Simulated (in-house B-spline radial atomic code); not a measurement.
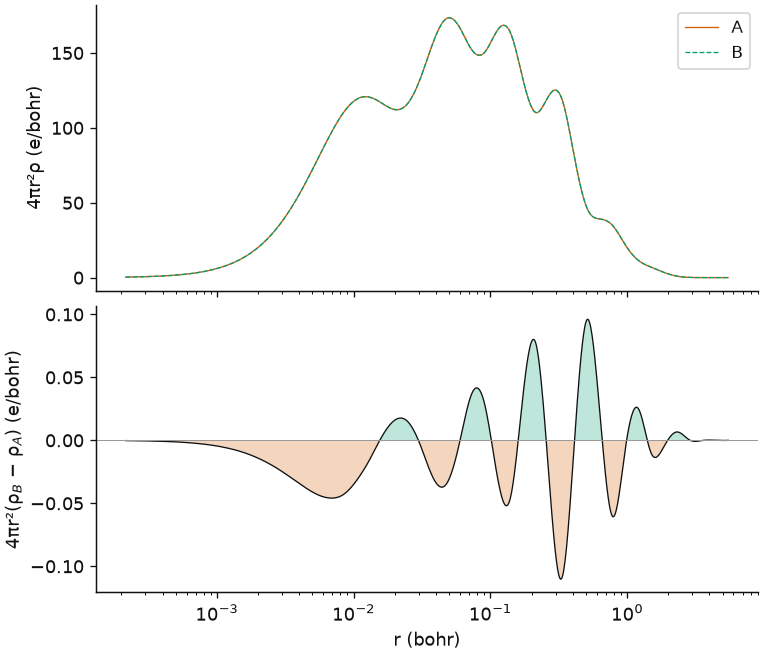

Np⁹⁺ (Z = 93, 84 electrons) in [Xe] 4f14 5d10 5f1 6s2 6p3 (high spin) was computed by two methods: LDA (VWN5); PBEsol. Both runs are non-relativistic, spin-polarised and spherical. Computed with an in-house B-spline radial code.

The plot shows both radial densities and the radial density of run B less that of run A; on the logarithmic r axis, areas aren't charges.

A is PBEsol and B is LDA (VWN5).

**How do the two densities differ?**

B holds 0.031 electrons more than A where the difference is positive (most at r = 0.51 bohr) and as many fewer where it is negative (most at r = 0.33 bohr), out of 84 electrons.

Of two timed runs behind this, the shorter took 0.24 s of wall time and the longer 0.48 s, on one thread (processor not recorded).
